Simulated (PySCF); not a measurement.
# C2H12N2OSi3: what the fields show

The calculation's input:

```
{"job": {"kind": "nmr", "xc": "PBE0", "basis": "pcSseg-1"}, "charge": 0, "multiplicity": 1}
C      2.930589     0.385861    -0.346314
N      1.617625    -0.057779     0.009026
C      0.602893    -0.069478    -1.038904
Si    -0.830171    -0.744431     0.051640
N     -1.547758    -2.145991    -0.658675
O     -2.109872     0.244718     0.240727
Si    -2.866436     1.669659     0.323873
Si     0.937004    -0.538299     1.517907
H      2.912791     1.408489    -0.744660
H      3.569398     0.366545     0.534181
H      3.372818    -0.264164    -1.112209
H      0.452140     0.936983    -1.446668
H      0.915244    -0.709318    -1.871092
H     -0.962223    -2.939915    -0.857369
H     -2.439722    -2.446684    -0.300741
H     -1.928966     2.750660     0.020317
H     -3.360179     1.767101     1.697553
H     -3.948018     1.605571    -0.657043
H      1.638906    -1.712688     2.075772
H      1.038789     0.503837     2.559645
```

Launched as:

```sh
OMP_NUM_THREADS=1 python probes_run.py task.json out
```

Geometry: GFN2-xTB.

These are results of PBE0/pcSseg-1, SCF density, gas phase, non-relativistic in PySCF 2.14.0, not measurements.

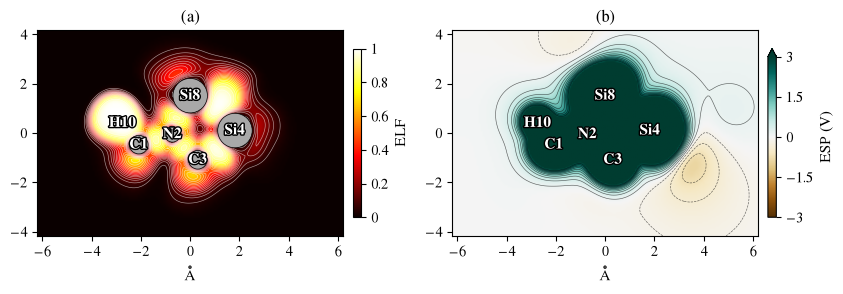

Figure 1. (a) ELF; (b) molecular electrostatic potential on the plane of atoms C3, N2 and Si8. Grey discs cover the atomic cores in the ELF map.

Read the bonding off the picture.

Answer. The section cuts through C, N, Si and H sites.
C–N (1.43 Å): the ELF peaks at about 0.90 between the atoms (a shared electron pair).
Si–N (1.72 Å): the ELF peaks at about 0.90 between the atoms (a polar covalent bond).
C–Si (1.92 Å): the ELF peaks at about 0.95 between the atoms: a covalent bond.
Si–Si (2.31 Å): the ELF peaks at about 0.95 between the atoms (localised, covalent bonding).
C–H (1.09 Å): the ELF climbs to about 1 towards the hydrogen, as it does in any bond to H; an ordinary covalent bond to hydrogen.
In this plane, outside the dense part of the molecule, the potential is most negative (−0.9 V) near N5, which lies off the plane.

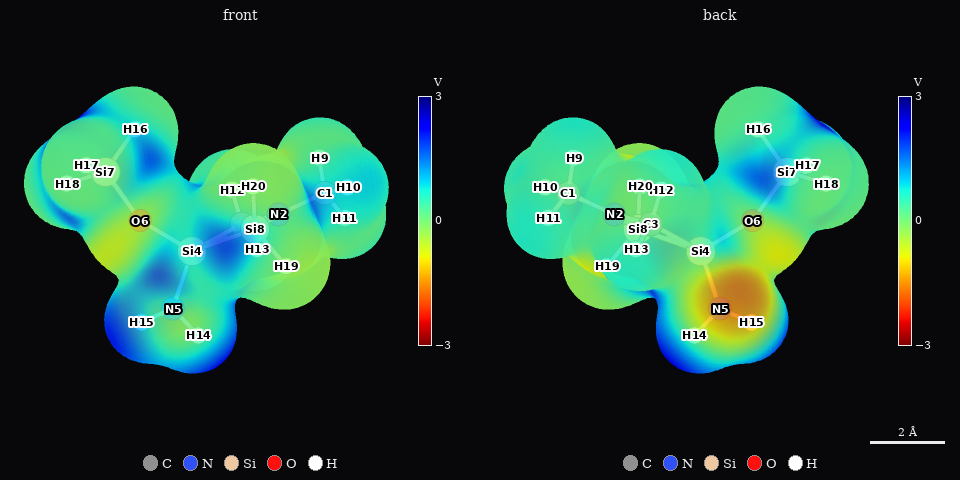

Figure 2. The electrostatic potential painted on the density surface at 0.004 e/bohr³, seen from the front and from behind; the colour scale runs from red (negative) to blue (positive).

Which sites attract a positive test charge, and which a negative one?

Answer. A positive charge is drawn to the negative regions and a negative charge to the positive ones. The most negative region (about −1.6 V) lies over N5, the most positive (about +2.2 V) over Si7 and H14. N5 is a likely acceptor of a hydrogen bond.

The PBE0/pcSseg-1 NMR shielding run behind this (20 atoms in its input) took 57 s of wall time on one thread of Arm Neoverse V2, with a peak memory of 1 GiB. The host was shared with other jobs, which can slow a run.
